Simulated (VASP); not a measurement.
# Single-point calculation, with input and output: N

- system: N (2 atoms in the cell)
- method: Kohn-Sham DFT of a periodic cell, PBEsol, VASP PAW PBE potentials, recommended, no spin polarisation (VASP 6.6.1)

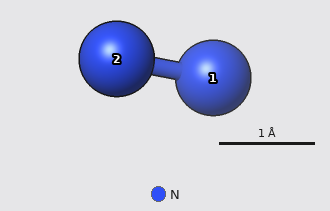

Fig. 1: The structure (ball-and-stick view of the molecule without its box, seen at a tilt; atoms are numbered from 1 in the order of the input). Bond lengths as drawn: N–N 1.10 Å.

### Key numbers

```tsv
quantity	value
outcome	converged
space group (tolerance 0.01 Å)	Pmmm (47)
electrons treated	10
free energy	−17.0504 eV
Fermi energy	−9.748 eV
gap on the k-point mesh	8.19 eV
pressure	0.12 GPa
largest force (length of the vector)	1.872 eV/Å
hardware	1 thread of Intel Xeon (Granite Rapids), 64 GiB of memory available, shared host
wall time	33 s
peak memory	0.67 GiB
```

### INCAR
```
  ALGO = Fast
  EDIFF = 1E-6
  ENCUT = 520
  GGA = PS
  ISIF = 2
  ISMEAR = -1
  LASPH = T
  LCHARG = F
  LREAL = F
  LWAVE = F
  NBANDS = 12
  NELM = 100
  PREC = Accurate
  SIGMA = 0.01
```

### KPOINTS
```
k-points
0
Gamma
  1 1 1
```

### POSCAR
```
N
1.0
    9.0000000000      0.0000000000      0.0000000000
    0.0000000000      9.2000000000      0.0000000000
    0.0000000000      0.0000000000     10.1000000000
N
2
Direct
    0.5000000000      0.5000000000      0.4455471194
    0.5000000000      0.5000000000      0.5544528806
```

Launch command:
```bash
cat potpaw_PBE.64/N/POTCAR > POTCAR
mpirun -np 1 vasp_gam > vasp.out
```

### OSZICAR
```
N       E                     dE             d eps       ncg     rms          rms(c)
DAV:   1     0.956378135571E+02    0.95638E+02   -0.27871E+03    32   0.490E+02
DAV:   2     0.709005378143E+01   -0.88548E+02   -0.87342E+02    44   0.899E+01
DAV:   3    -0.164282924890E+02   -0.23518E+02   -0.23469E+02    28   0.702E+01
DAV:   4    -0.179042545191E+02   -0.14760E+01   -0.14756E+01    24   0.198E+01
DAV:   5    -0.179147771546E+02   -0.10523E-01   -0.10523E-01    40   0.168E+00    0.802E+00
RMM:   6    -0.172166265126E+02    0.69815E+00   -0.79003E-01    31   0.554E+00    0.457E+00
RMM:   7    -0.170558745711E+02    0.16075E+00   -0.10991E+00    35   0.615E+00    0.111E+00
RMM:   8    -0.170513660209E+02    0.45086E-02   -0.17527E-01    26   0.335E+00    0.428E-01
RMM:   9    -0.170456414097E+02    0.57246E-02   -0.20924E-02    28   0.126E+00    0.594E-02
RMM:  10    -0.170477864706E+02   -0.21451E-02   -0.74534E-03    29   0.474E-01    0.102E-01
RMM:  11    -0.170486363736E+02   -0.84990E-03   -0.10127E-03    28   0.246E-01    0.152E-02
RMM:  12    -0.170491440607E+02   -0.50769E-03   -0.20705E-04    31   0.936E-02    0.166E-02
RMM:  13    -0.170501785515E+02   -0.10345E-02   -0.15053E-04    36   0.607E-02    0.113E-02
RMM:  14    -0.170502307895E+02   -0.52238E-04   -0.77154E-05    37   0.384E-02    0.481E-03
RMM:  15    -0.170503909618E+02   -0.16017E-03   -0.81689E-06    35   0.174E-02    0.518E-03
RMM:  16    -0.170504210421E+02   -0.30080E-04   -0.53765E-06    35   0.114E-02    0.167E-03
RMM:  17    -0.170504298218E+02   -0.87798E-05   -0.30964E-06    35   0.832E-03    0.188E-03
RMM:  18    -0.170504300173E+02   -0.19545E-06   -0.32801E-07    31   0.386E-03
   1 F= -.17050430E+02 E0= -.17050430E+02  d E =-.246796E-10
```

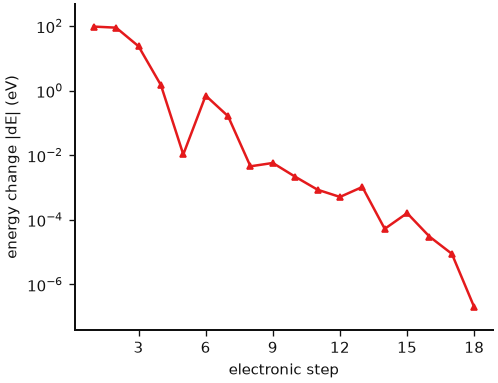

Fig. 2: Convergence of the self-consistent field: energy change |dE| against the electronic step. It takes 18 electronic steps. The density is held fixed in the first few steps, and dE rises again when its update begins.

### Parts of OUTCAR
```
EDIFF = 1E-6
   ENCUT = 520
   GGA = PS
   ISIF = 2
   ISMEAR = -1
   LASPH = T
   LREAL = F
   NELM = 100
   PREC = Accurate

 ion  position               nearest neighbor table
   1  0.500  0.500  0.446-   2 1.10
   2  0.500  0.500  0.554-   1 1.10

  LATTYP: Found a simple orthorhombic cell.
 ALAT       =     9.0000000000
 B/A-ratio  =     1.0222222222
 C/A-ratio  =     1.1222222222

  Lattice vectors:

 A1 = (   9.0000000000,   0.0000000000,   0.0000000000)
 A2 = (   0.0000000000,   9.2000000000,   0.0000000000)
 A3 = (   0.0000000000,   0.0000000000,  10.1000000000)

Analysis of symmetry for initial positions (statically):
=====================================================================
 Subroutine PRICEL returns:
 Original cell was already a primitive cell.

 Routine SETGRP: Setting up the symmetry group for a
 simple orthorhombic supercell.

 Subroutine GETGRP returns: Found  8 space group operations
 (whereof  8 operations were pure point group operations)
 out of a pool of  8 trial point group operations.

The static configuration has the point symmetry D_2h.

Analysis of symmetry for dynamics (positions and initial velocities):
=====================================================================
 Subroutine PRICEL returns:
 Original cell was already a primitive cell.

 Routine SETGRP: Setting up the symmetry group for a
 simple orthorhombic supercell.

 Subroutine GETGRP returns: Found  8 space group operations
 (whereof  8 operations were pure point group operations)
 out of a pool of  8 trial point group operations.

The dynamic configuration has the point symmetry D_2h.

 Subroutine INISYM returns: Found  8 space group operations
 (whereof  8 operations are pure point group operations),
 and found     1 'primitive' translations

----------------------------------------------------------------------------------------

                                     Primitive cell

  volume of cell :     836.2800

  direct lattice vectors                    reciprocal lattice vectors
     9.000000000  0.000000000  0.000000000     0.111111111  0.000000000  0.000000000
     0.000000000  9.200000000  0.000000000     0.000000000  0.108695652  0.000000000
     0.000000000  0.000000000 10.100000000     0.000000000  0.000000000  0.099009901

  length of vectors
     9.000000000  9.200000000 10.100000000     0.111111111  0.108695652  0.099009901

  position of ions in fractional coordinates (direct lattice)
     0.500000000  0.500000000  0.445547119
     0.500000000  0.500000000  0.554452881

  ion indices of the primitive-cell ions
   primitive index   ion index
                 1           1
                 2           2

----------------------------------------------------------------------------------------

 KPOINTS: k-points

Automatic generation of k-mesh.
 Grid dimensions read from file:
 generate k-points for:    1    1    1

 Generating k-lattice:

  Cartesian coordinates                     Fractional coordinates (reciprocal lattice)
     0.111111111  0.000000000  0.000000000     1.000000000  0.000000000  0.000000000
     0.000000000  0.108695652  0.000000000     0.000000000  1.000000000  0.000000000
     0.000000000  0.000000000  0.099009901     0.000000000  0.000000000  1.000000000

  Length of vectors
     0.111111111  0.108695652  0.099009901

  Shift w.r.t. Gamma in fractional coordinates (k-lattice)
     0.000000000  0.000000000  0.000000000

 Subroutine IBZKPT returns following result:
 ===========================================

 Found      1 irreducible k-points:

 Following reciprocal coordinates:
            Coordinates               Weight
  0.000000  0.000000  0.000000      1.000000
   k-points           NKPTS =      1   k-points in BZ     NKDIM =      1   number of bands    NBANDS=     12
   number of dos      NEDOS =    301   number of ions     NIONS =      2
   total plane-waves  NPLWV = 392000
   dimension x,y,z NGX =    70 NGY =   70 NGZ =   80
   dimension x,y,z NGXF=   140 NGYF=  140 NGZF=  160
   ions per type =               2
   NGX,Y,Z   is equivalent  to a cutoff of  12.93, 12.65, 13.17 a.u.
   NGXF,Y,Z  is equivalent  to a cutoff of  25.86, 25.30, 26.34 a.u.
 SYSTEM =  unknown system
   PREC   = accura    normal or accurate (medium, high low for compatibility)
   ISTART =      0    job   : 0-new  1-cont  2-samecut
   ICHARG =      2    charge: 1-file 2-atom 10-const
   ISPIN  =      1    spin polarized calculation?
   LNONCOLLINEAR =      F non collinear calculations
   LSORBIT =      F    spin-orbit coupling
   LASPH  =      T    aspherical Exc in radial PAW
   ENCUT  =  520.0 eV  38.22 Ry    6.18 a.u.  16.73 17.11 18.78*2*pi/ulx,y,z
   NELM   =    100;   NELMIN=  2; NELMDL= -5     # of ELM steps
   EDIFF  = 0.1E-05   stopping-criterion for ELM
   LREAL  =      F    real-space projection
   EDIFFG = 0.1E-04   stopping-criterion for IOM
   NSW    =      0    number of steps for IOM
   IBRION =     -1    ionic relax: 0-MD 1-quasi-New 2-CG
   NFREE  =      0    steps in history (QN), initial steepest desc. (CG)
   ISIF   =      2    stress and relaxation
   ISYM   =      2    0-nonsym 1-usesym 2-fastsym
   POTIM  = 0.5000    time-step for ionic-motion
   TEBEG  =    0.0;   TEEND  =   0.0 temperature during run
   PSTRESS=    0.0 pullay stress
   NELECT =      10.0000    total number of electrons
   NUPDOWN=      -1.0000    fix difference up-down
   EMIN   =  10.00;   EMAX   =-10.00  energy-range for DOS
   EFERMI =   0.00;   METHOD = LEGACY
   ISMEAR =    -1;   SIGMA  =   0.01  broadening in eV -4-tet -1-fermi 0-gaus
   EFERMI_NEDOS =   21; number of points for ismear=-14 and -15
   IALGO  =     68    algorithm
   IMIX   =      4    mixing-type and parameters
     AMIX     =   0.40;   BMIX     =  1.00
     AMIX_MAG =   1.60;   BMIX_MAG =  1.00
  volume/ion in A,a.u.               =     418.14      2821.75
  Fermi-wavevector in a.u.,A,eV,Ry     =   0.374361  0.707440  1.906807  0.140146
  Thomas-Fermi vector in A             =   1.304666
   LORBIT       =      0    0 simple, 1 ext, 2 COOP (PROOUT), +10 PAW based schemes
   GGA     = PS    functional components
   LHFCALC =     F    Hartree Fock is set to
   AEXX    =    0.0000 exact exchange contribution
   IVDW    =     0    specifies the selected vdW correction
   LEPSILON=     F    determine dielectric tensor
   LRPA    =     F    only Hartree local field effects (RPA)
 non-spin polarized calculation
 RMM-DIIS sequential band-by-band and
  energy-cutoff  :      520.00
  volume of cell :      836.28
 maximum number of plane-waves:     11244
 NGX is ok and might be reduce to    70
   NGX = 33   NGY = 35   NGZ = 37

 number of electron      10.0000000 magnetization

 number of electron       9.9999999 magnetization

 Free energy of the ion-electron system (eV)
  ---------------------------------------------------
  ext. energy  EPLUGINS =         0.00000000
  ---------------------------------------------------
  free energy    TOTEN  =       -17.05043002 eV

  energy without entropy =      -17.05043002  energy(sigma->0) =      -17.05043002

 E-fermi :  -9.7482     XC(G=0):  -0.6812     alpha+bet : -0.2078

 val. band max:       -9.9854346241   @ k =   0.0000   0.0000   0.0000
 cond. band min:      -1.7967646399   @ k =   0.0000   0.0000   0.0000
 fundamental gap:      8.1886699841
 Fermi energy:        -9.7482280136

 k-point     1 :       0.0000    0.0000    0.0000
  band No.  band energies     occupation
      1     -28.1703      2.00000
      2     -13.1887      2.00000
      3     -11.4934      2.00000
      4     -11.4934      2.00000
      5      -9.9854      2.00000
      6      -1.7968      0.00000
      7      -1.7966      0.00000
      8      -0.1606      0.00000
      9       1.2088      0.00000
     10       1.2920      0.00000
     11       1.4025      0.00000
     12       1.4730      0.00000

------------------------ aborting loop because EDIFF is reached ----------------------------------------

  FORCE on cell =-STRESS in cart. coord.  units (eV):
  Direction    XX          YY          ZZ          XY          YZ          ZX
  --------------------------------------------------------------------------------------
  -------------------------------------------------------------------------------------
  Total       -0.0562273     -0.0594928      1.9704088      0.0000000      0.0000000      0.0000000
  in kB       -0.1077224     -0.1139786      3.7749848      0.0000000      0.0000000      0.0000000
  external PRESSURE =       1.1844279 kB  Pullay stress =       0.0000000 kB

 VOLUME and BASIS-vectors are now :
 -----------------------------------------------------------------------------
  energy-cutoff  :      520.00
  volume of cell :      836.28
      direct lattice vectors                 reciprocal lattice vectors
     9.000000000  0.000000000  0.000000000     0.111111111  0.000000000  0.000000000
     0.000000000  9.200000000  0.000000000     0.000000000  0.108695652  0.000000000
     0.000000000  0.000000000 10.100000000     0.000000000  0.000000000  0.099009901

 POSITION                                       TOTAL-FORCE (eV/Angst)
 -----------------------------------------------------------------------------------
      4.50000      4.60000      4.50003         0.000000      0.000000     -1.871611
      4.50000      4.60000      5.59997         0.000000      0.000000      1.871611
 -----------------------------------------------------------------------------------
    total drift:                                0.000000      0.000000      0.000000

  FREE ENERGIE OF THE ION-ELECTRON SYSTEM (eV)
  ---------------------------------------------------
  free  energy   TOTEN  =       -17.0504300173 eV

  energy  without entropy=      -17.0504300172  energy(sigma->0) =      -17.05043002
```

### CONTCAR
```
N
   1.00000000000000
     9.0000000000000000    0.0000000000000000    0.0000000000000000
     0.0000000000000000    9.1999999999999993    0.0000000000000000
     0.0000000000000000    0.0000000000000000   10.0999999999999996
  N
     2
Direct
     0.5000000000000000    0.5000000000000000    0.4455471193999969
     0.5000000000000000    0.5000000000000000    0.5544528806000031

  0.00000000E+00  0.00000000E+00  0.00000000E+00
  0.00000000E+00  0.00000000E+00  0.00000000E+00
```

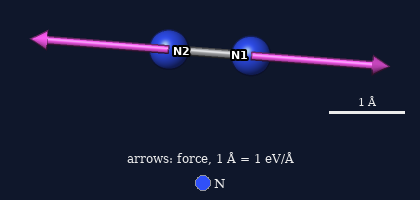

Fig. 3: Forces on the atoms as pink arrows (ball-and-stick view of the molecule without its box, seen at a tilt; atoms are numbered from 1 in the order of the input). The largest act on N1, N2 (1.87 eV/Å). The geometry is not a stationary point of this energy.
